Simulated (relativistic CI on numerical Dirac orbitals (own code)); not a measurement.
Relativistic CI calculation, with input and output: W⁴⁺

System: W⁴⁺.
Method: Dirac-Coulomb-Breit CI, KLI orbitals optimised for each configuration, model QED (radiative potential, 1s self-energy scaled to tabulated hydrogen-like ionisation energies), multiplet model of photoemission in the sudden approximation in a parametric crystal field (relativistic CI on numerical Dirac orbitals, in-house).

## Input
```
atom W  Z=74  charge=4  electrons=70
nucleus A=184  rms_radius_fm=5.3658
hamiltonian dirac-coulomb  breit=on  qed=on  c_scale=1
orbitals kli  potential=per-configuration
slater_scale 1
correlation none
mixing on
configurations
  [Xe] 4f14 5d2
  [Xe] 4f14 5d
end
photoemission 5d valence T=300 lorentz=0.42 gauss=0.5
crystal_field Oh 10Dq=23450
```

The program writes its results to a structured record and prints no log; tables and figures of this report are taken from that record.

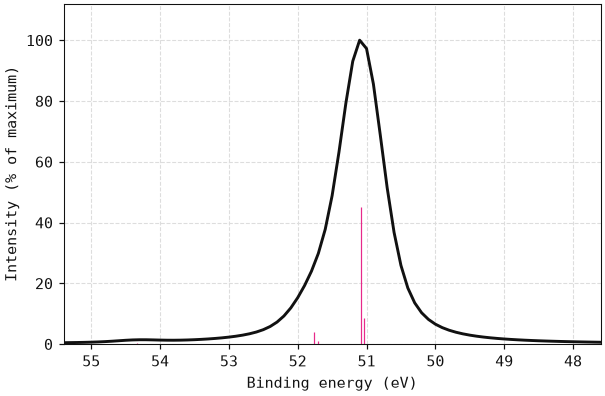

*5d valence photoemission of W⁴⁺, [Xe] 4f¹⁴ 5d², in a field of Oh symmetry with 10Dq = 23,450 cm⁻¹. Sticks are the strongest transitions, on a scale of their own. Multiplet model: relativistic Dirac–Coulomb–Breit theory, one configuration a step, Slater integrals scaled by 1, 300 K, Voigt broadening (Lorentzian 0.42 eV, Gaussian 0.5 eV full widths), computed with a radial Dirac CI code.*

The main maxima lie at 51.1 eV (100), heights in % of the largest; the centroid is at 51.2 eV. The ground state has S = 0.98.

## Summary

| quantity | value |
| --- | --- |
| outcome | converged |
| hardware | 1 CPU thread, shared host |

## Notes

Limits: free-ion energies without screening by ligands, so binding energies differ from solids by tens of eV.
